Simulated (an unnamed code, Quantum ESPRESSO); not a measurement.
# Thickness dependence of 2H-MoSe2, part 4 of 8

Aim: screening, gap and ionisation potential of 2H-MoSe2 against the number of layers.

Quantum ESPRESSO 7.5; plane-wave DFT, PBEsol, GBRV ultrasoft pseudopotentials; geometry by the unnamed code with PAW datasets.

So far. Step 6 (Electrostatic potential, 1 layer): The slope in the vacuum is 0.100 eV/Å for an applied 0.10 V/Å, as it should be. Step 7 (Band structure, 1 layer: no field): Along this path the valence top lies at K and the conduction bottom at K.

### Step 9. Relaxation with the unnamed code, 2 layers

Level of this step: plane-wave DFT, PBE-D3(BJ), unnamed-code PAW (unnamed code).

System of this step: 2H-MoSe2, 2 layers, AA' stacking. The cell holds 6 atoms: 4 Se and 2 Mo. Cell: a = 3.320 Å, b = 3.320 Å, c = 27.362 Å, α = 90.0°, β = 90.0°, γ = 120.0°. It derives from MoSe2. Vacuum lies along c.

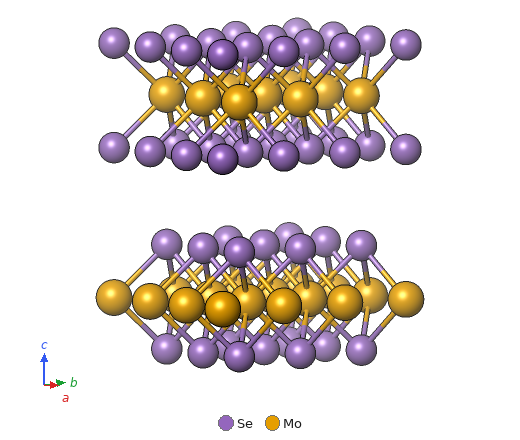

The cell of this step (selenium purple, molybdenum orange). Bonds to atoms that aren't drawn are left out. 3×3×1 cells are drawn. Some periodic images of atoms are drawn too.

Contents of input.yaml:

```yaml
crystal:
  lattice:
    - [3.32, 0.0, 0.0]
    - [-1.66, 2.8752043406, 0.0]
    - [0.0, 0.0, 27.3621273471]
  atoms:
    - { symbol: Se, position: [0.3333333333, 0.6666666667, 0.3106483605] }
    - { symbol: Mo, position: [0.0, 0.0, 0.3751730158] }
    - { symbol: Se, position: [0.3333333333, 0.6666666667, 0.4396976712] }
    - { symbol: Se, position: [0.0, 0.0, 0.5603023288] }
    - { symbol: Mo, position: [0.3333333333, 0.6666666667, 0.6248269842] }
    - { symbol: Se, position: [0.0, 0.0, 0.6893516395] }
kpoints:
  mp_grid: { grid: [12, 12, 1] }
hamiltonian:
  xc: pbe
  dispersion: d3bj
scf:
  occupations: { method: fermi_dirac, width: 0.05 }
  convergence: { dr2_threshold: 1.0e-08 }
efield:
  axis: 3
  dipole_correction: true
  ramp_position: 0.97
  ramp_width: 0.04
relax:
  f_tol: 0.01
  cell: { fix: [c, alpha, beta] }
output:
  write_potential: true
  write_density: true
  volumetric_format: npy
```

The run is started by

```console
$ dft run input.yaml --threads 4 --pin off --max-ram 16384MiB --backend cpu --events-out ev --progress --plain --runs-dir out
```

Numbers of over 12 decimals in the logs are rounded to 6 here.

The log of the run:

```text
[...]
Crystal: 6 atoms, lattice volume = 261.190 Å³
Basis set: ecut = 420 eV, 5191 PW (Γ), exchange–correlation on 48×48×384 points (8 copies of the dense FFT grid, shifted against one another)
Bands: 56, of which v1, the nominal top of the filled ones, is band 46 counted from 1 (45 counted from 0)
Symmetry: 6 space group operations
k-points: 19 of 144 (time reversal used)
[...]
SCF iter   1: F=—  HF=-31794.464396 eV  |F-HF|=—  |Δ(HF+E_count)|=         —  Δρ=4.17e-3  dr2=1.94e-1  ethr=1.77e-3  p=-0.000 e·Å  D=-1.02e-5 V/Å  ΔV_dip=0.00 eV  dr2_dipole=1.24e-8  V_vac-E_F(+/−)=4.38/4.38 eV  ⟨swp⟩=9.0  Hψ=4285  notcnv=0
[...]
SCF iter  11: F=-31794.462104 eV  HF=-31794.462104 eV  |F-HF|=1.01e-9  |Δ(HF+E_count)|=   3.99e-9  Δρ=3.12e-7  dr2=3.27e-10  ethr=1.09e-11  p=0.000 e·Å  D=3.38e-6 V/Å  ΔV_dip=-0.00 eV  dr2_dipole=4.10e-11  V_vac-E_F(+/−)=4.63/4.63 eV  ⟨swp⟩=6.7  Hψ=5930  notcnv=0
SCF 1 converged in 11 iterations: F = -31794.462104 eV  dr2 = 3.27e-10
[...]
relax step   1: F+E_penalty+E_count = -31794.46210369 eV  Δ(F+E_penalty+E_count) = +0.000e0 eV  max|allowed force component| = 1.482e0 eV/Å  Δτ_max = 0.0000 Å  P = -4.389 GPa  Ω = 261.190 Å³  fix = [c, alpha, beta]  reactions: c -6.689 GPa  (11 SCF iters, accepted)
Crystal: 6 atoms, lattice volume = 254.946 Å³
Basis set: ecut = 420 eV, 5059 PW (Γ), exchange–correlation on 48×48×384 points (8 copies of the dense FFT grid, shifted against one another)
[...]
SCF iter  11: F=-31794.518586 eV  HF=-31794.518586 eV  |F-HF|=3.56e-9  |Δ(HF+E_count)|=   2.03e-9  Δρ=8.03e-7  dr2=4.99e-9  ethr=1.09e-11  p=-0.000 e·Å  D=-4.08e-6 V/Å  ΔV_dip=0.00 eV  dr2_dipole=5.56e-10  V_vac-E_F(+/−)=4.61/4.61 eV  ⟨swp⟩=9.0  Hψ=6355  notcnv=0
SCF 2 converged in 11 iterations: F = -31794.518586 eV  dr2 = 4.99e-9
relax step   2: F+E_penalty+E_count = -31794.51858600 eV  Δ(F+E_penalty+E_count) = -5.648e-2 eV  max|allowed force component| = 1.672e0 eV/Å  Δτ_max = 0.1946 Å  P = +3.544 GPa  Ω = 254.946 Å³  energy of the carried Pulay correction = +3.691e-4 eV  fix = [c, alpha, beta]  reactions: c +5.949 GPa  (11 SCF iters, accepted)
Crystal: 6 atoms, lattice volume = 253.850 Å³
Basis set: ecut = 420 eV, 5035 PW (Γ), exchange–correlation on 48×48×384 points (8 copies of the dense FFT grid, shifted against one another)
[...]
SCF iter  10: F=-31794.815481 eV  HF=-31794.815481 eV  |F-HF|=6.43e-9  |Δ(HF+E_count)|=   1.24e-8  Δρ=1.25e-6  dr2=6.49e-9  ethr=1.09e-11  p=0.000 e·Å  D=6.83e-6 V/Å  ΔV_dip=-0.00 eV  dr2_dipole=1.24e-9  V_vac-E_F(+/−)=4.58/4.58 eV  ⟨swp⟩=9.9  Hψ=7262  notcnv=0
SCF 3 converged in 10 iterations: F = -31794.815481 eV  dr2 = 6.49e-9
[...]
relax step   3: F+E_penalty+E_count = -31794.81548087 eV  Δ(F+E_penalty+E_count) = -2.969e-1 eV  max|allowed force component| = 2.159e-1 eV/Å  Δτ_max = 0.1903 Å  P = -0.489 GPa  Ω = 253.850 Å³  energy of the carried Pulay correction = +4.348e-4 eV  fix = [c, alpha, beta]  reactions: c -1.185 GPa  (10 SCF iters, accepted)
[...]
relax step   4: F+E_penalty+E_count = -31794.82736821 eV  Δ(F+E_penalty+E_count) = -1.189e-2 eV  max|allowed force component| = 1.256e-1 eV/Å  Δτ_max = 0.1948 Å  P = -0.004 GPa  Ω = 254.711 Å³  energy of the carried Pulay correction = +3.831e-4 eV  fix = [c, alpha, beta]  reactions: c +0.013 GPa  (12 SCF iters, accepted)
[...]
relax step   5: F+E_penalty+E_count = -31794.83310060 eV  Δ(F+E_penalty+E_count) = -5.732e-3 eV  max|allowed force component| = 8.677e-3 eV/Å  Δτ_max = 0.0567 Å  P = +0.017 GPa  Ω = 254.797 Å³  energy of the carried Pulay correction = +3.780e-4 eV  fix = [c, alpha, beta]  reactions: c +0.014 GPa  (11 SCF iters, accepted)
[...]
SCF iter   4: F=-31794.832688 eV  HF=-31794.832688 eV  |F-HF|=4.42e-9  |Δ(HF+E_count)|=   1.13e-9  Δρ=1.68e-6  dr2=5.93e-9  ethr=1.09e-11  p=-0.000 e·Å  D=-8.56e-7 V/Å  ΔV_dip=0.00 eV  dr2_dipole=1.11e-9  V_vac-E_F(+/−)=4.52/4.52 eV  ⟨swp⟩=11.0  Hψ=7263  notcnv=0
SCF 6 converged in 4 iterations: F = -31794.832688 eV  dr2 = 5.93e-9
relax step   6: F+E_penalty+E_count = -31794.83268758 eV  Δ(F+E_penalty+E_count) = +4.130e-4 eV  max|allowed force component| = 8.637e-3 eV/Å  Δτ_max = 0.0000 Å  P = +0.019 GPa  Ω = 254.797 Å³  fix = [c, alpha, beta]  reactions: c +0.016 GPa  stress off target by 1.98e-2 GPa on what of the cell is left free  SCF on the basis re-selected at this cell (its energy is not comparable with the rows above)  (4 SCF iters)
[...]
SCF converged after 4 iterations
Free energy (F): -31794.832688 eV
[...]
Internal energy: -31794.832687 eV  (E = F + TS)
E sigma→0 (E₀):  -31794.832687 eV
Entropy (-TS):   -0.000001 eV (-0.000 meV/atom)
Fermi energy:    3.723155 eV
Dipole field:    D = -0.000041 V/Å  (p = -0.000057 e·Å, saw-weighted, corrected)
Work function:   Φ+ = 4.5181 eV   Φ− = 4.5170 eV
[...]
--- Forces (eV/Å), atoms counted from 1 ---
  atom   1  Se     0.00000000    -0.00000000    -0.00277489
  atom   2  Mo    -0.00000000     0.00000000     0.00245392
  atom   3  Se     0.00000000    -0.00000000    -0.00862835
  atom   4  Se    -0.00000000     0.00000000     0.00863877
  atom   5  Mo     0.00000000    -0.00000000    -0.00245091
  atom   6  Se    -0.00000000     0.00000000     0.00277508
  max |Σ_I F_I| component: 1.36e-5 eV/Å
--- Stress (GPa, compression-positive) ---
        0.019797       0.000000      -0.000000
        0.000000       0.019797       0.000000
       -0.000000       0.000000       0.015996
  P = ⅓ Tr σ = 0.0185 GPa (0.185 kbar)
--- Band table (eV; the first three rows and the last of 19) ---
  k-point 0: bands = [... 42 lower, 1.8701, 1.8701, 2.4360, 3.2124, 5.8366, 5.8366, 5.8963, 5.8963, ... 6 higher]
  k-point 1: bands = [... 42 lower, 1.8821, 2.1053, 2.4428, 3.0944, 5.6072, 5.6129, 5.6881, 5.7523, ... 6 higher]
  k-point 2: bands = [... 42 lower, 1.7504, 2.0937, 2.3622, 2.6631, 4.9707, 5.1756, 5.2997, 5.5122, ... 6 higher]
  k-point 18: bands = [... 42 lower, 0.8221, 0.8221, 2.8849, 3.0099, 4.5243, 4.5243, 5.1672, 5.7656, ... 6 higher]
--- Relaxed structure (5 steps of the walk, 5 accepted, 1 SCFs on fresh bases) ---
[...]
cell:  # Å, volume = 254.7967 Å³
    - [3.279115, 0.0, 0]
    - [-1.639558, 2.839797, 0]
    - [0, 0, 27.3621273471]
  atoms:
    - { symbol: Se, position: [0.333333, 0.666667, 0.322513] }
    - { symbol: Mo, position: [0, -2.7755575615628926e-17, 0.383725] }
    - { symbol: Se, position: [0.333333, 0.666667, 0.444937] }
    - { symbol: Se, position: [0, -2.77555756156289e-17, 0.555063] }
    - { symbol: Mo, position: [0.333333, 0.666667, 0.616275] }
    - { symbol: Se, position: [0, -2.7755575615628907e-17, 0.677487] }
```

Elapsed: 46 s, on 4 threads of Arm Neoverse V1, shared host; peak memory 0.72 GiB.

The steps of the relaxation:

```
step  energy less that of the first step (eV)  largest force component (eV/Å)  pressure (GPa)  volume (Å³)
   1                                   0.0000                          1.4818           -4.39       261.19
   2                                  -0.0565                          1.6719            3.54       254.95
   3                                  -0.3534                          0.2159           -0.49       253.85
   4                                  -0.3653                          0.1256            0.00       254.71
   5                                  -0.3710                          0.0087            0.02       254.80
  6*                                  -0.3706                          0.0086            0.02       254.80
```

Relaxation steps marked * repeat the geometry before them on a plane-wave basis chosen anew for their cell, so energy and pressure can jump there.

Forces are held to the 6 operations that the run works with; a distortion that breaks them can't arise in this run.

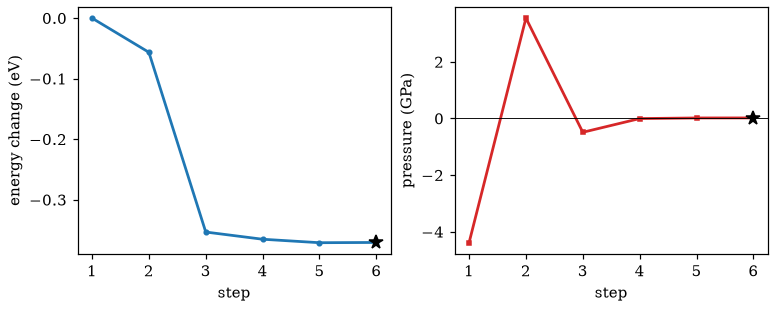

Energy and pressure along the relaxation. Stars mark steps on a basis chosen anew.

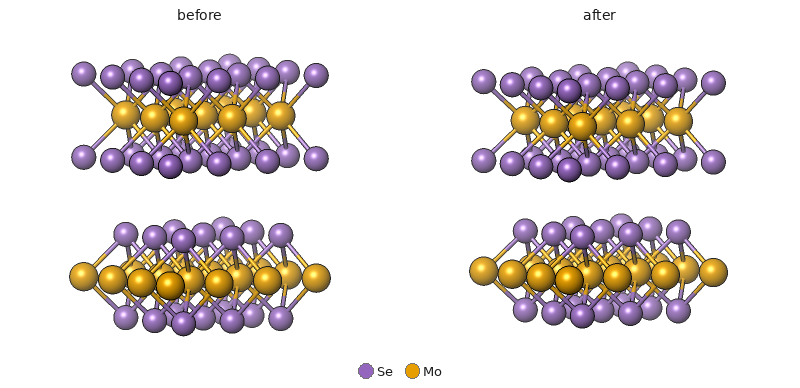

Before and after, at one scale. Bonds to atoms that aren't drawn are left out.

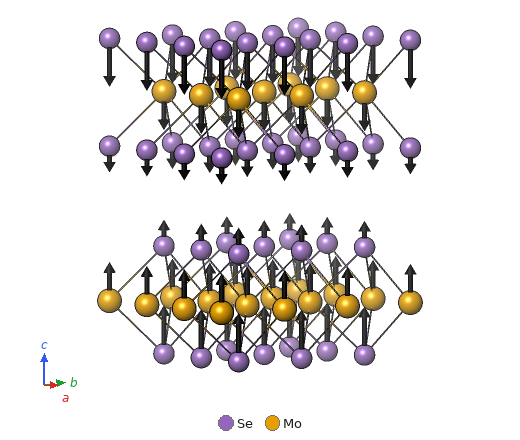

Displacements in the relaxation, exaggerated, measured against the changing cell; the longest in the cell stands for 0.32 Å. Bonds to atoms that aren't drawn are left out. 3×3×1 cells are drawn. Some periodic images of atoms are drawn too.

```
cell as run  before  after  change
      a (Å)   3.320  3.279  -1.2 %
      b (Å)   3.320  3.279  -1.2 %
```

The atoms that moved most (Å, along periodic axes as changes of fractional coordinates times the final cell, across vacuum about the mean position):

```
atom     dx     dy      dz  length
 Se6  0.000  0.000  -0.325   0.325
 Se1  0.000  0.000   0.325   0.325
 Mo2  0.000  0.000   0.234   0.234
 Mo5  0.000  0.000  -0.234   0.234
 Se4  0.000  0.000  -0.143   0.143
 Se3  0.000  0.000   0.143   0.143
```

The relaxed structure:

```cif
data_structure
_symmetry_space_group_name_H-M 'P 1'
_symmetry_Int_Tables_number 1
_cell_length_a 3.2791
_cell_length_b 3.2791
_cell_length_c 27.3621
_cell_angle_alpha 90.000
_cell_angle_beta 90.000
_cell_angle_gamma 120.000
_cell_volume 254.80
loop_
_atom_site_label
_atom_site_type_symbol
_atom_site_fract_x
_atom_site_fract_y
_atom_site_fract_z
_atom_site_occupancy
Se1 Se 0.33333 0.66667 0.32251 1
Mo2 Mo 0.00000 0.00000 0.38373 1
Se3 Se 0.33333 0.66667 0.44494 1
Se4 Se 0.00000 0.00000 0.55506 1
Mo5 Mo 0.33333 0.66667 0.61627 1
Se6 Se 0.00000 0.00000 0.67749 1
```

Numbers from this step:

* free energy: -31794.8327 eV
* Fermi energy: 3.723 eV
* gap by band count: 1.108 eV
* dipole along the normal: -5.72e-5 e·Å
* vacuum level at the upper face over a Fermi level inside the gap: 4.518 eV
* vacuum level at the lower face over a Fermi level inside the gap: 4.517 eV

### Step 10. Ground state, 2 layers: no field

Level of this step: plane-wave DFT, PBEsol, GBRV ultrasoft pseudopotentials (Quantum ESPRESSO 7.5).

Contents of n2.f0.in:

```
&control
  prefix = 'n2.f0'
  outdir = './out'
  pseudo_dir = './pseudo'
  calculation = 'scf'
  tprnfor = .true.
  tefield = .true.
  dipfield = .true.
/
&system
  ibrav = 0
  nat = 6
  ntyp = 2
  ecutwfc = 40
  ecutrho = 200
  occupations = 'smearing'
  smearing = 'fd'
  degauss = 0.004
  edir = 3
  emaxpos = 0.97
  eopreg = 0.04
  eamp = 0.0
  nbnd = 30
/
&electrons
  conv_thr = 1e-09
  mixing_beta = 0.4
  electron_maxstep = 120
  mixing_mode = 'plain'
/
ATOMIC_SPECIES
  Se  78.9710  se_pbesol_v1.uspp.F.UPF
  Mo  95.9500  mo_pbesol_v1.uspp.F.UPF
CELL_PARAMETERS angstrom
  3.27911517299603 0.00000000000000 0.00000000000000
  -1.63955758649802 2.83979704174957 0.00000000000000
  0.00000000000000 0.00000000000000 27.36212734710000
ATOMIC_POSITIONS crystal
  Se  0.333333333333 0.666666666667 0.322513137846
  Mo  -0.000000000000 -0.000000000000 0.383725336426
  Se  0.333333333333 0.666666666667 0.444937272683
  Se  0.000000000000 -0.000000000000 0.555062718234
  Mo  0.333333333333 0.666666666667 0.616274685888
  Se  -0.000000000000 -0.000000000000 0.677486848922
K_POINTS automatic
  12 12 1 0 0 0
```

The run is started by

```console
$ OMP_NUM_THREADS=1 mpirun -n 4 pw.x -nk 4 -in n2.f0.in > n2.f0.out
```

The log of the run:

```text
[banner, memory and clock lines left out]
Program PWSCF v.7.5 starts
[...]
number of electrons       =        52.00
     number of Kohn-Sham states=           30
     kinetic-energy cutoff     =      40.0000  Ry
     charge density cutoff     =     200.0000  Ry
[...]
number of k points=    74  Fermi-Dirac smearing, width (Ry)=  0.0040
[...]
Dense  grid:    81821 G-vectors     FFT dimensions: (  27,  27, 240)
[...]
negative rho (up, down):  3.488E-03 0.000E+00
[...]
Starting wfcs are   42 randomized atomic wfcs
[...]
negative rho (up, down):  3.514E-03 0.000E+00
[...]
estimated scf accuracy    <       0.43524720 Ry
[...]
negative rho (up, down):  3.501E-03 0.000E+00
[...]
estimated scf accuracy    <       0.91438036 Ry
[...]
negative rho (up, down):  3.596E-03 0.000E+00
[...]
estimated scf accuracy    <       0.02199281 Ry
[...]
negative rho (up, down):  3.629E-03 0.000E+00
[...]
estimated scf accuracy    <       0.14345857 Ry
[...]
negative rho (up, down):  3.572E-03 0.000E+00
[...]
estimated scf accuracy    <       0.02792092 Ry
[...]
negative rho (up, down):  3.587E-03 0.000E+00
[...]
estimated scf accuracy    <       0.00755923 Ry
[...]
negative rho (up, down):  3.591E-03 0.000E+00
[...]
estimated scf accuracy    <       0.00102635 Ry
[...]
negative rho (up, down):  3.592E-03 0.000E+00
[...]
estimated scf accuracy    <       0.00007793 Ry
[...]
negative rho (up, down):  3.593E-03 0.000E+00
[...]
estimated scf accuracy    <       0.00002833 Ry
[...]
negative rho (up, down):  3.592E-03 0.000E+00
[...]
estimated scf accuracy    <       0.00001675 Ry
[...]
negative rho (up, down):  3.592E-03 0.000E+00
[...]
estimated scf accuracy    <       0.00000469 Ry
[...]
negative rho (up, down):  3.591E-03 0.000E+00
[...]
estimated scf accuracy    <       0.00000361 Ry
[...]
negative rho (up, down):  3.591E-03 0.000E+00
[...]
estimated scf accuracy    <       0.00000021 Ry
[...]
negative rho (up, down):  3.590E-03 0.000E+00
[...]
estimated scf accuracy    <       0.00000002 Ry
[...]
negative rho (up, down):  3.590E-03 0.000E+00
[...]
Total length         49.6386 bohr
[...]
estimated scf accuracy    <          5.1E-09 Ry
[...]
negative rho (up, down):  3.590E-03 0.000E+00
[...]
Computed dipole along edir(3) :
        Dipole                0.0000 Ry au,          0.0000 Debye
        Dipole field          0.0000 Ry au,
        Potential amp.       -0.0000 Ry
        Total length         49.6386 bohr
[...]
the Fermi energy is     2.7560 ev
!    total energy              =    -452.20789244 Ry
     estimated scf accuracy    <          6.8E-10 Ry
     smearing contrib. (-TS)   =      -0.00000027 Ry
     internal energy E=F+TS    =    -452.20789217 Ry
[...]
one-electron contribution =   -2987.45733202 Ry
     hartree contribution      =    1500.56298518 Ry
     xc contribution           =    -156.23322707 Ry
     ewald contribution        =    1190.91968174 Ry
     electric field correction =       0.00000000 Ry
     convergence has been achieved in  16 iterations
     negative rho (up, down):  3.590E-03 0.000E+00
[...]
Total force =     0.022095     Total SCF correction =     0.000093
[...]
```

Read from the output:

| Item | Value |
| --- | --- |
| free energy | -6152.6018 eV |
| Fermi energy | 2.756 eV |
| dipole along the normal | 0 e·Å |
| valence top, on the run's zero | 2.263 eV |
| conduction bottom, on the run's zero | 3.342 eV |
| gap by band count | 1.079 eV |

### Step 11. Potential by pp.x, 2 layers

Contents of n2.f0.pot.in:

```
&inputpp
  prefix = 'n2.f0'
  outdir = './out'
  filplot = 'n2.f0.pot.dat'
  plot_num = 11
/
```

The run is started by

```console
$ OMP_NUM_THREADS=1 mpirun -n 4 pp.x -in n2.f0.pot.in > n2.f0.pot.out
```

This step gave:

```
slope of the potential above                                          : 4.57e-5 eV/Å
upper vacuum line continued to the top atoms, over the valence top    : 5.085 eV
slope of the potential below                                          : -2.94e-5 eV/Å
lower vacuum line continued to the bottom atoms, over the valence top : 5.086 eV
vacuum level at the upper face over the valence top of the mesh       : 5.086 eV
vacuum level at the lower face over the valence top of the mesh       : 5.086 eV
```

### Step 12. Ground state, 2 layers: field 0.1 V/Å

n2.f1.in, as its differences from the input of step 10:

```diff
@@ -1,3 +1,3 @@
 &control
-  prefix = 'n2.f0'
+  prefix = 'n2.f1'
   outdir = './out'
@@ -21,3 +21,3 @@
   eopreg = 0.04
-  eamp = 0.0
+  eamp = 0.00194469
   nbnd = 30
@@ -29,2 +29,3 @@
   mixing_mode = 'plain'
+  startingpot = 'file'
 /
```

The run is started by

```console
$ cp -r out/n2.f0.save out/n2.f1.save
$ OMP_NUM_THREADS=1 mpirun -n 4 pw.x -nk 4 -in n2.f1.in > n2.f1.out
```

The log of the run:

```text
[banner, memory and clock lines left out]
Program PWSCF v.7.5 starts
[...]
number of electrons       =        52.00
     number of Kohn-Sham states=           30
     kinetic-energy cutoff     =      40.0000  Ry
     charge density cutoff     =     200.0000  Ry
[...]
number of k points=    74  Fermi-Dirac smearing, width (Ry)=  0.0040
[...]
Dense  grid:    81821 G-vectors     FFT dimensions: (  27,  27, 240)
[...]
The initial density is read from file :
[...]
negative rho (up, down):  3.590E-03 0.000E+00
[...]
Starting wfcs are   42 randomized atomic wfcs
[...]
negative rho (up, down):  3.588E-03 0.000E+00
[...]
estimated scf accuracy    <       0.02904924 Ry
[...]
negative rho (up, down):  3.586E-03 0.000E+00
[...]
estimated scf accuracy    <       4.19911066 Ry
[...]
negative rho (up, down):  3.581E-03 0.000E+00
[...]
estimated scf accuracy    <       0.02312718 Ry
[...]
negative rho (up, down):  3.582E-03 0.000E+00
[...]
estimated scf accuracy    <       0.00464348 Ry
[...]
negative rho (up, down):  3.580E-03 0.000E+00
[...]
estimated scf accuracy    <       0.00392994 Ry
[...]
negative rho (up, down):  3.580E-03 0.000E+00
[...]
estimated scf accuracy    <       0.00348281 Ry
[...]
negative rho (up, down):  3.580E-03 0.000E+00
[...]
estimated scf accuracy    <       0.00244711 Ry
[...]
negative rho (up, down):  3.581E-03 0.000E+00
[...]
estimated scf accuracy    <       0.00177282 Ry
[...]
negative rho (up, down):  3.582E-03 0.000E+00
[...]
estimated scf accuracy    <       0.00122336 Ry
[...]
negative rho (up, down):  3.588E-03 0.000E+00
[...]
estimated scf accuracy    <       0.00083085 Ry
[...]
negative rho (up, down):  3.589E-03 0.000E+00
[...]
estimated scf accuracy    <       0.00001466 Ry
[...]
negative rho (up, down):  3.589E-03 0.000E+00
[...]
estimated scf accuracy    <       0.00000175 Ry
[...]
negative rho (up, down):  3.589E-03 0.000E+00
[...]
estimated scf accuracy    <       0.00000062 Ry
[...]
negative rho (up, down):  3.589E-03 0.000E+00
[...]
estimated scf accuracy    <       0.00000017 Ry
[...]
negative rho (up, down):  3.589E-03 0.000E+00
[...]
estimated scf accuracy    <       0.00000003 Ry
[...]
negative rho (up, down):  3.589E-03 0.000E+00
[...]
estimated scf accuracy    <       0.00000003 Ry
[...]
negative rho (up, down):  3.589E-03 0.000E+00
[...]
estimated scf accuracy    <          3.7E-09 Ry
[...]
negative rho (up, down):  3.589E-03 0.000E+00
[...]
estimated scf accuracy    <          1.8E-09 Ry
[...]
negative rho (up, down):  3.589E-03 0.000E+00
[...]
Computed dipole along edir(3) :
        Dipole                0.1096 Ry au,          0.2785 Debye
        Dipole field          0.0008 Ry au,
        E field amplitude [Ha a.u.]:  1.9447E-03
        Potential amp.        0.1136 Ry
        Total length         49.6386 bohr
[...]
the Fermi energy is     2.7712 ev
!    total energy              =    -452.20810547 Ry
     estimated scf accuracy    <          4.8E-10 Ry
     smearing contrib. (-TS)   =      -0.00000028 Ry
     internal energy E=F+TS    =    -452.20810520 Ry
[...]
one-electron contribution =   -2987.45686094 Ry
     hartree contribution      =    1500.56262169 Ry
     xc contribution           =    -156.23320924 Ry
     ewald contribution        =    1190.91968174 Ry
     electric field correction =      -0.00033845 Ry
     convergence has been achieved in  19 iterations
     negative rho (up, down):  3.589E-03 0.000E+00
[...]
Total force =     0.022099     Total SCF correction =     0.000119
[...]
```

This step gave:

```
free energy                          : -6152.6047 eV
Fermi energy                         : 2.771 eV
dipole along the normal              : 0.05798 e·Å
valence top, on the run's zero       : 2.280 eV
conduction bottom, on the run's zero : 3.355 eV
gap by band count                    : 1.075 eV
```

(Part 4 of 8 ends here.)

[Logs are printed without paths, hosts, clocks, repeated set-up lines and the standing remarks that a program may print on its own settings, such as how far it seeks lower states.]

[Hosts, paths, dates, database ids (printed as entryN), source tags and the programs' standing remarks are cut or masked in the printed files.]

[Maps of the electrostatic potential energy from the unnamed code leave out the sawtooth potential of an applied field or a dipole correction, so their vacuum need not be flat; planar profiles and work functions include it.]
